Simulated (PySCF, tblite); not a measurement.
# C3H10BrClSi3: geometry, infrared bands and NMR shifts

Wanted: the infrared bands and NMR shifts of C3H10BrClSi3 (`C=C(Br)C[SiH2][SiH2][SiH2]Cl`), by calculation.

Computed with tblite 0.8.0 and PySCF 2.14.0, with density-fitted response routines of our own, on a single molecule in the gas phase. Atoms count from 0, in the outputs and in this text.

## 1. The molecule as given

18 atoms, charge 0, multiplicity 1; geometry from: force field or distance geometry start.

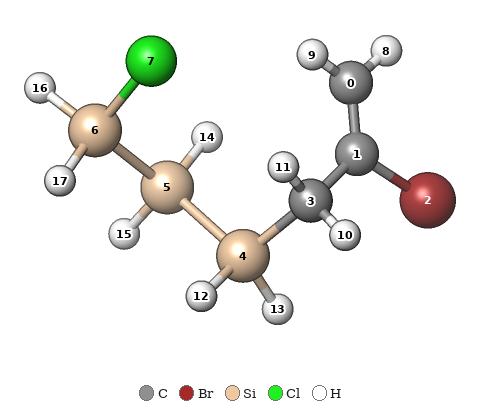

As it starts; carbon grey, bromine red, silicon light orange, chlorine green, hydrogen white, atoms numbered.

## 2. Optimising the geometry with GFN2-xTB

Job settings and geometry (Å):

```
{"job": {"kind": "relax", "xc": "GFN2-xTB", "basis": "xTB"}, "charge": 0, "multiplicity": 1}
C     -2.104700    -1.282100     0.731400
C     -2.030500     0.057600     0.843500
Br    -3.508200     1.134800     0.519100
C     -0.788200     0.769600     1.334300
Si     0.180100     1.739600     0.085900
Si     0.839900     0.417700    -1.679800
Si     2.524300    -0.907000    -0.875900
Cl     1.843600    -2.186700     0.576500
H     -3.025800    -1.764600     0.408500
H     -1.281100    -1.931500     0.969100
H     -1.068000     1.432600     2.163200
H     -0.108400     0.029500     1.798000
H      1.379700     2.335000     0.732200
H     -0.630200     2.875600    -0.435000
H     -0.295400    -0.376300    -2.209700
H      1.352800     1.273400    -2.777000
H      3.108300    -1.751400    -1.944700
H      3.603300    -0.106200    -0.251300
```

Command:

```
> OMP_NUM_THREADS=1 python probes_run.py task.json out
```

One launch serves the whole session: the jobs run in the order shown.

Log:

```text
step      E/eV     max force
  0    -689.37227    2.212
  1    -689.49162    1.020
  2    -689.52181    0.584
  3    -689.53451    0.344
  4    -689.55278    0.493
  5    -689.56557    0.472
  6    -689.57948    0.371
  7    -689.59219    0.261
  8    -689.60420    0.378
  9    -689.61232    0.298
 10    -689.61701    0.172
 11    -689.61962    0.108
 12    -689.62157    0.138
 13    -689.62323    0.119
 14    -689.62475    0.095
 15    -689.62625    0.110
 16    -689.62760    0.096
 17    -689.62867    0.072
 18    -689.62958    0.079
 19    -689.63061    0.101
 20    -689.63185    0.117
 21    -689.63304    0.088
 22    -689.63388    0.056
 23    -689.63447    0.054
 24    -689.63506    0.062
 25    -689.63577    0.072
 26    -689.63655    0.072
 27    -689.63724    0.056
 28    -689.63777    0.058
 29    -689.63823    0.051
 30    -689.63876    0.055
 31    -689.63938    0.056
 32    -689.64004    0.072
 33    -689.64062    0.067
 34    -689.64106    0.052
 35    -689.64142    0.042
 36    -689.64174    0.044
 37    -689.64207    0.050
 38    -689.64239    0.044
 39    -689.64273    0.044
 40    -689.64310    0.054
 41    -689.64350    0.044
 42    -689.64386    0.038
 43    -689.64415    0.037
 44    -689.64439    0.037
 45    -689.64466    0.042
 46    -689.64499    0.043
 47    -689.64537    0.053
 48    -689.64579    0.056
 49    -689.64627    0.052
 50    -689.64679    0.053
 51    -689.64726    0.055
 52    -689.64762    0.056
 53    -689.64792    0.043
 54    -689.64823    0.050
 55    -689.64856    0.053
 56    -689.64885    0.041
 57    -689.64906    0.038
 58    -689.64926    0.038
 59    -689.64952    0.045
 60    -689.64987    0.057
 61    -689.65022    0.047
 62    -689.65047    0.034
 63    -689.65065    0.038
 64    -689.65088    0.044
 65    -689.65124    0.046
 66    -689.65169    0.051
 67    -689.65207    0.037
 68    -689.65231    0.041
 69    -689.65249    0.040
 70    -689.65273    0.045
 71    -689.65309    0.055
 72    -689.65349    0.052
 73    -689.65381    0.043
 74    -689.65403    0.038
 75    -689.65422    0.033
 76    -689.65438    0.032
 77    -689.65450    0.027
 78    -689.65458    0.022
 79    -689.65465    0.022
 80    -689.65473    0.023
 81    -689.65482    0.026
 82    -689.65490    0.017
 83    -689.65495    0.013
 84    -689.65497    0.011
 85    -689.65500    0.014
 86    -689.65504    0.017
 87    -689.65510    0.021
 88    -689.65517    0.024
 89    -689.65524    0.023
 90    -689.65530    0.018
 91    -689.65537    0.024
 92    -689.65547    0.035
 93    -689.65558    0.040
 94    -689.65570    0.031
 95    -689.65583    0.024
 96    -689.65600    0.034
 97    -689.65622    0.047
 98    -689.65650    0.052
 99    -689.65676    0.045
100    -689.65697    0.050
101    -689.65718    0.049
102    -689.65743    0.049
103    -689.65733    0.079
104    -689.65785    0.043
105    -689.65799    0.034
106    -689.65815    0.023
107    -689.65825    0.027
108    -689.65849    0.042
109    -689.65879    0.042
110    -689.65912    0.028
111    -689.65931    0.030
112    -689.65940    0.027
113    -689.65943    0.042
114    -689.65959    0.026
115    -689.65978    0.025
116    -689.66018    0.026
117    -689.66050    0.027
118    -689.66064    0.034
119    -689.66072    0.027
120    -689.66081    0.023
121    -689.66090    0.026
122    -689.66107    0.026
123    -689.66119    0.024
124    -689.66129    0.028
125    -689.66136    0.032
126    -689.66143    0.022
127    -689.66151    0.023
128    -689.66161    0.026
129    -689.66171    0.035
130    -689.66184    0.036
131    -689.66194    0.023
132    -689.66202    0.017
133    -689.66209    0.026
134    -689.66215    0.026
135    -689.66224    0.030
136    -689.66239    0.026
137    -689.66263    0.036
138    -689.66284    0.042
139    -689.66305    0.033
140    -689.66311    0.052
141    -689.66323    0.046
142    -689.66339    0.026
143    -689.66354    0.026
144    -689.66374    0.038
145    -689.66390    0.034
146    -689.66409    0.035
147    -689.66430    0.028
148    -689.66441    0.062
149    -689.66469    0.033
150    -689.66484    0.030
151    -689.66511    0.039
152    -689.66519    0.022
153    -689.66531    0.020
154    -689.66550    0.022
155    -689.66561    0.022
156    -689.66574    0.019
157    -689.66585    0.019
158    -689.66594    0.020
159    -689.66602    0.027
160    -689.66610    0.021
161    -689.66623    0.021
162    -689.66647    0.032
163    -689.66672    0.041
164    -689.66712    0.042
165    -689.66754    0.036
166    -689.66784    0.047
167    -689.66770    0.078
168    -689.66827    0.036
169    -689.66840    0.026
170    -689.66859    0.031
171    -689.66871    0.030
172    -689.66886    0.027
173    -689.66907    0.034
174    -689.66939    0.040
175    -689.66965    0.042
176    -689.66995    0.035
177    -689.67016    0.032
178    -689.67048    0.028
179    -689.67071    0.038
180    -689.67106    0.037
181    -689.67126    0.025
182    -689.67138    0.020
183    -689.67147    0.022
184    -689.67160    0.018
185    -689.67176    0.026
186    -689.67186    0.020
187    -689.67192    0.016
188    -689.67198    0.017
189    -689.67203    0.017
190    -689.67209    0.015
191    -689.67214    0.012
192    -689.67218    0.010
193    -689.67222    0.013
194    -689.67226    0.013
195    -689.67229    0.013
196    -689.67232    0.012
197    -689.67234    0.011
198    -689.67236    0.010
199    -689.67238    0.008
```

The steps of the relaxation: (not every step is listed)

```tsv
step	energy from step 0 (eV)	largest force (eV/Å)
0	0.0000	2.2116
1	-0.1194	1.0195
2	-0.1495	0.5844
3	-0.1622	0.3438
4	-0.1805	0.4931
5	-0.1933	0.4721
6	-0.2072	0.3708
7	-0.2199	0.2609
8	-0.2319	0.3784
26	-0.2643	0.0725
44	-0.2721	0.0371
62	-0.2782	0.0339
80	-0.2825	0.0226
98	-0.2842	0.0521
116	-0.2879	0.0263
134	-0.2899	0.0258
152	-0.2929	0.0223
170	-0.2963	0.0314
188	-0.2997	0.0173
194	-0.3000	0.0135
195	-0.3000	0.0132
196	-0.3001	0.0117
197	-0.3001	0.0107
198	-0.3001	0.0100
199	-0.3001	0.0077
```

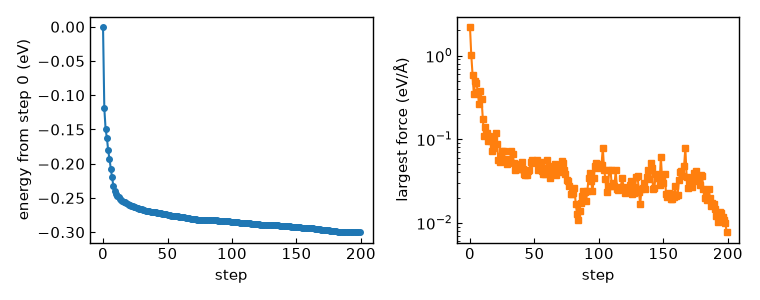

Energy and force, step by step.

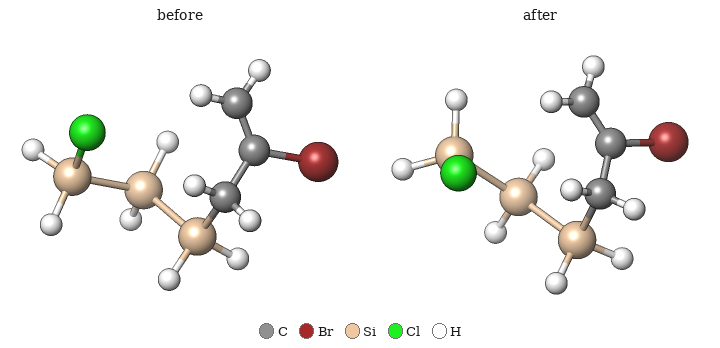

The geometry before (left) and after (right).

Close pairs (by a distance rule), those that changed most:

```tsv
bond	before (Å)	after (Å)	change (Å)
C3–Si4	1.854	1.927	+0.073
C1–Br2	1.857	1.922	+0.065
C1–C3	1.514	1.476	-0.038
Si5–Si6	2.289	2.325	+0.036
Si4–Si5	2.302	2.328	+0.026
C0–C1	1.346	1.322	-0.025
Si4–H13	1.489	1.468	-0.021
Si4–H12	1.487	1.469	-0.018
```

The final coordinates are the input of the step that follows.

## 3. Harmonic vibrations with GFN2-xTB

Job settings and geometry (Å):

```
{"job": {"kind": "ir", "xc": "GFN2-xTB", "basis": "xTB"}, "charge": 0, "multiplicity": 1}
C     -1.517166    -1.422785     0.529036
C     -1.728696    -0.130003     0.704354
Br    -3.238144     0.688407    -0.159920
C     -0.875270     0.819328     1.444836
Si     0.050683     2.000724     0.236150
Si     0.866150     0.705672    -1.517891
Si     2.065836    -1.192505    -0.916737
Cl     2.344556    -1.193699     1.105996
H     -2.170033    -2.044800    -0.057316
H     -0.676024    -1.902819     0.999890
H     -1.479785     1.414303     2.130099
H     -0.154590     0.257895     2.039364
H      1.085628     2.643397     1.056705
H     -0.895819     3.058039    -0.140526
H     -0.227561     0.274602    -2.402825
H      1.711104     1.541513    -2.385767
H      1.414336    -2.472481    -1.202245
H      3.416038    -1.285125    -1.474861
```

Log:

```text
mode    cm-1     km/mol
  1      18.9      1.25
  2      32.7      1.69
  3      43.7      0.14
  4      58.6      1.52
  5      74.9      0.77
  6      92.4      0.88
  7     142.7      2.55
  8     189.1      1.80
  9     306.6      1.74
 10     323.3     43.20
 11     332.2     10.07
 12     361.5     18.16
 13     383.4     13.30
 14     412.9      3.44
 15     450.1     15.59
 16     475.5      5.67
 17     504.8     14.83
 18     506.5     21.78
 19     554.7      0.55
 20     575.5     11.38
 21     579.7     19.62
 22     587.4    707.07
 23     650.0     29.23
 24     665.4     31.36
 25     686.9    366.93
 26     741.1    106.42
 27     796.4     70.92
 28     798.4    101.72
 29     805.2    374.85
 30     832.8    145.99
 31     868.3     26.92
 32     956.7     12.95
 33    1077.9     41.86
 34    1165.3     84.21
 35    1202.4     16.94
 36    1392.8      0.20
 37    1457.4     12.16
 38    1685.3     66.17
 39    2169.0    208.17
 40    2173.8    111.95
 41    2207.0    337.48
 42    2217.5    483.18
 43    2220.2    274.18
 44    2241.9    153.24
 45    2980.0     22.97
 46    2996.2     11.86
 47    3106.7      1.20
 48    3141.5     20.91
```

Which atoms move in the most intense modes:

```tsv
cm⁻¹	km/mol	atoms
587	707.1	H15 24 %, H14 21 %, H13 21 %, H17 13 %
687	366.9	H17 34 %, H16 34 %
805	374.9	H12 29 %, H13 28 %, H16 15 %, H17 14 %
2169	208.2	H15 61 %, H14 30 %
2207	337.5	H12 59 %, H13 25 %
2218	483.2	H16 42 %, H17 27 %, H13 24 %
2220	274.2	H13 47 %, H12 33 %
2242	153.2	H17 55 %, H16 42 %
```

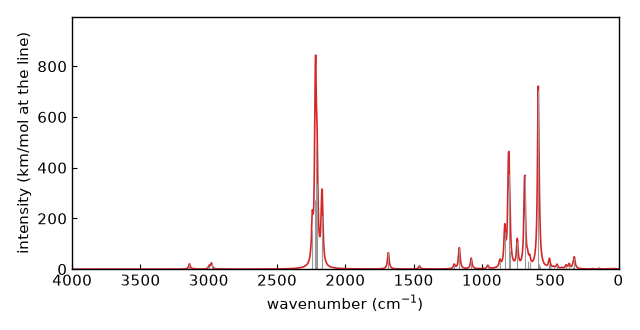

The infrared spectrum from these modes, unscaled. Lines are broadened to a width of 14 cm⁻¹ (Lorentzian).

## 4. NMR shieldings: PBE0/pcSseg-1

Same as in step 3 but for these lines:

```diff
@@ -1,2 +1,2 @@
-{"job": {"kind": "ir", "xc": "GFN2-xTB", "basis": "xTB"}, "charge": 0, "multiplicity": 1}
+{"job": {"kind": "nmr", "xc": "PBE0", "basis": "pcSseg-1"}, "charge": 0, "multiplicity": 1}
 C     -1.517166    -1.422785     0.529036
```

With the program's defaults for keys left out, this is: GIAO PBE0/pcSseg-1 NMR shielding, non-relativistic, gas phase.

Log:

```text
coarse grid: 73144 points
cycle   1  E = -4021.8394240148  dE = -6.443e-01  |g| = 7.896e-01  |ddm| = 4.004e+00
cycle   2  E = -4021.8281293167  dE =  1.129e-02  |g| = 5.872e-01  |ddm| = 8.604e-01
cycle   3  E = -4021.8813680440  dE = -5.324e-02  |g| = 2.037e-01  |ddm| = 6.411e-01
cycle   4  E = -4021.8907970539  dE = -9.429e-03  |g| = 7.086e-02  |ddm| = 2.264e-01
cycle   5  E = -4021.8919695949  dE = -1.173e-03  |g| = 1.339e-02  |ddm| = 7.423e-02
cycle   6  E = -4021.8920192104  dE = -4.962e-05  |g| = 3.239e-03  |ddm| = 2.022e-02
cycle   7  E = -4021.8920221159  dE = -2.905e-06  |g| = 1.140e-03  |ddm| = 5.292e-03
final grid: 147944 points
cycle   8  E = -4021.8920399248  dE =  1.399e-07  |g| = 1.417e-03  |ddm| = 3.724e-03
cycle   9  E = -4021.8920394632  dE =  4.616e-07  |g| = 1.921e-03  |ddm| = 3.883e-03
cycle  10  E = -4021.8920404548  dE = -9.916e-07  |g| = 1.038e-04  |ddm| = 2.265e-03
cycle  11  E = -4021.8920404579  dE = -3.156e-09  |g| = 1.113e-05  |ddm| = 1.320e-04
cycle  12  E = -4021.8920404580  dE = -1.182e-11  |g| = 5.448e-06  |ddm| = 1.465e-05
converged SCF energy = -4021.8920404580

GIAO shielding tensors (ppm)
atom      isotropic    diamagn.    paramagn.     s11        s22        s33       span
  0 C       66.427     254.840    -188.413    -33.615     93.228    139.666    173.281
  1 C       27.542     259.287    -231.746    -78.221     56.531    104.314    182.535
  2 Br    1950.086    3122.891   -1172.806   1425.510   1572.831   2851.917   1426.407
  3 C      157.156     251.641     -94.485    139.456    142.685    189.327     49.871
  4 Si     411.015     879.752    -468.737    367.264    405.067    460.715     93.450
  5 Si     475.293     881.192    -405.899    444.658    485.533    495.689     51.031
  6 Si     376.176     878.374    -502.198    315.881    365.829    446.819    130.939
  7 Cl    1045.622    1150.250    -104.627    971.257   1071.197   1094.414    123.157
  8 H       26.277      30.621      -4.344     22.451     24.543     31.837      9.386
  9 H       25.947      32.902      -6.955     21.694     26.678     29.469      7.775
 10 H       29.309      29.362      -0.053     24.783     28.315     34.829     10.045
 11 H       29.114      32.405      -3.292     25.346     27.165     34.831      9.485
 12 H       27.477      29.188      -1.711     24.290     24.956     33.184      8.895
 13 H       27.072      29.038      -1.966     22.719     26.425     32.073      9.353
 14 H       28.172      29.866      -1.693     24.183     27.156     33.178      8.995
 15 H       28.383      29.083      -0.700     24.248     25.774     35.126     10.878
 16 H       26.326      28.949      -2.623     23.174     24.276     31.528      8.354
 17 H       26.256      27.599      -1.343     21.600     24.738     32.431     10.831
```

Run time: 1.9 min. Hardware: 1 thread of Arm Neoverse N1, shared host; peak memory 1.2 GiB.

The references, computed at this level on geometries of the same kind, shield at (ppm): 1H TMS 31.72, 13C TMS 186.9, 29Si TMS 349.2, 35Cl HCl 950, 79Br HBr 2622. Their shielding less the atom's gives the shift. The references are single molecules in the gas phase. Atoms listed in one row are averaged.

```tsv
atoms	environment	σ (ppm)	δ (ppm)	δ scaled to CDCl3
C1	fully substituted alkene carbon	27.5	159.4	138.8
C0	terminal =CH2 carbon	66.4	120.5	115.7
C3	allylic sp3 CH2 bonded to Si	157.2	29.8	27.1
H9	hydrogen on a terminal =CH2 carbon	25.95	5.77	5.55
H8	hydrogen on a terminal =CH2 carbon	26.28	5.44	5.23
H16, H17	hydrogen on a silicon bonded to Cl, Si	26.29	5.43	–
H12, H13	hydrogen on a silicon bonded to C, Si	27.27	4.44	–
H14, H15	hydrogen on a silicon bonded to 2 Si	28.28	3.44	–
H10, H11	hydrogen on an allylic sp3 CH2 bonded to Si	29.21	2.51	2.47
Br2	bromine bonded to C	1950	672	–
Si6	silicon bonded to Cl, Si, 2 H	376.2	-27.0	–
Si4	silicon bonded to C, Si, 2 H	411.0	-61.9	–
Si5	silicon bonded to 2 Si, 2 H	475.3	-126.1	–
Cl7	chlorine bonded to Si	1046	-96	–
```

The scaled column applies a straight-line fit of computed shieldings to shifts measured in CDCl3, with any fitted terms for Cl, Br or S neighbours (root-mean-square error 0.16 ppm for H, 1.9 ppm for C).

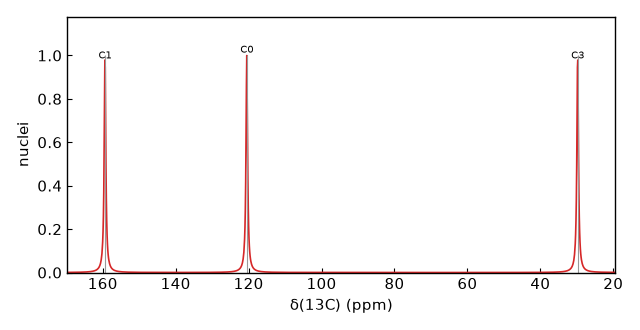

13C lines at the computed shifts, without couplings. Lines are broadened to a width of 0.52 ppm (Lorentzian).

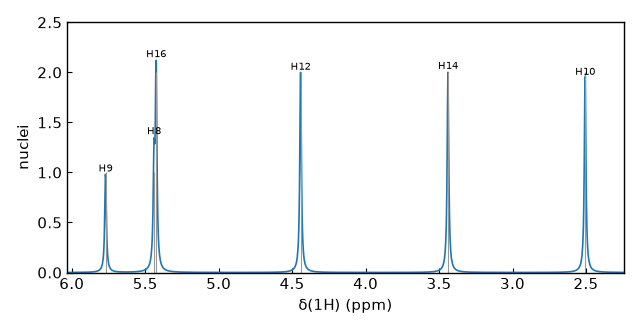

1H lines at the computed shifts, without couplings. Lines are broadened to a width of 0.01 ppm (Lorentzian).

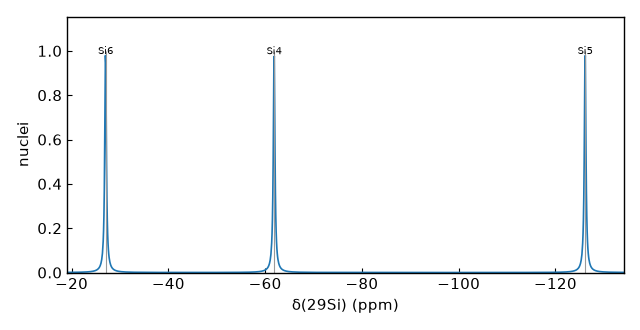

29Si lines at the computed shifts, without couplings. Lines are broadened to a width of 0.40 ppm (Lorentzian).

The run also stored atomic charges by several schemes (e):

```tsv
atoms	Mulliken	IAO	Hirshfeld	ESP fit
C0	-0.03	-0.35	-0.12	-0.30
C1	-0.37	-0.02	0.02	-0.08
Br2	-0.10	-0.03	-0.01	-0.03
C3	-0.36	-0.53	-0.16	-0.40
Si4	0.37	0.48	0.24	0.19
Si5	-0.06	0.12	0.14	0.14
Si6	0.42	0.52	0.26	0.28
Cl7	-0.34	-0.33	-0.12	-0.21
```

Hirshfeld charges:

C0 -0.12; C1 0.02; Br2 -0.01; C3 -0.16; Si4 0.24; Si5 0.14; Si6 0.26; Cl7 -0.12; H8 0.05; H9 0.04; H10 0.05; H11 0.04; H12 -0.07; H13 -0.07; H14 -0.07; H15 -0.07; H16 -0.07; H17 -0.07

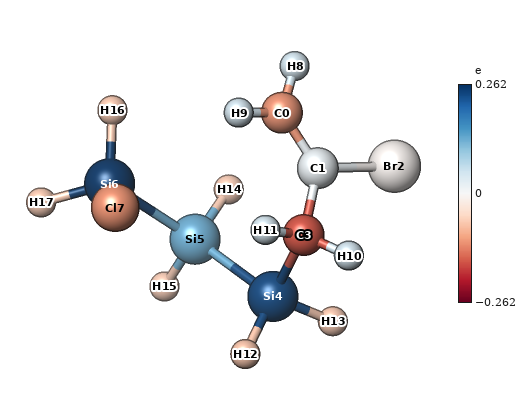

Hirshfeld charges, as colours on the atoms.

Mayer bond orders: C0–C1 1.90, C1–Br2 1.03, C1–C3 1.01, C3–Si4 0.86, Si4–Si5 0.89, Si5–Si6 0.86, Si6–Cl7 0.90.

## 5. Summary of results

| quantity | value |
| --- | --- |
| strongest single infrared mode (GFN2-xTB) | 587 cm⁻¹, 707 km/mol |
| zero-point energy (GFN2-xTB) | 69.0 kcal/mol |
| 13C shifts against TMS (PBE0/pcSseg-1) | 159.4, 120.5, 29.8 ppm |
| 1H shifts against TMS (PBE0/pcSseg-1, means over atoms taken as alike) | 5.77, 5.44, 5.43, 4.44, 3.44, 2.51 ppm |
| 79Br shifts against HBr (PBE0/pcSseg-1) | 672 ppm |
| 29Si shifts against TMS (PBE0/pcSseg-1) | -27.0, -61.9, -126.1 ppm |
| 35Cl shifts against HCl (PBE0/pcSseg-1) | -96 ppm |

What this shows: Over 199 steps the energy fell by 0.300 eV; of the close pairs, C3–Si4 changed most, 1.854 to 1.927 Å. All 48 modes are real, so the xTB geometry is a minimum. The strongest single mode, at 587 cm⁻¹, is carried by H15, H14, H13, H17. GFN2-xTB is a fitted tight-binding method: band positions and strengths are rough. Its intensities can rank the bands wrongly. C1 stands next to heavy halogen, whose spin-orbit shielding this run leaves out, so the computed shift lies too far downfield, most of all for carbon beside Br or I. The most deshielded carbon is C1 (fully substituted alkene carbon), at 159.4 ppm: an sp2 carbon of a C=C bond. At PBE0/pcSseg-1: The widest tensor belongs to Br2: span 1426 ppm, with a paramagnetic part of -1173 ppm. Spin-orbit coupling is left out, which matters for shieldings and couplings at and beside the heavy atoms.
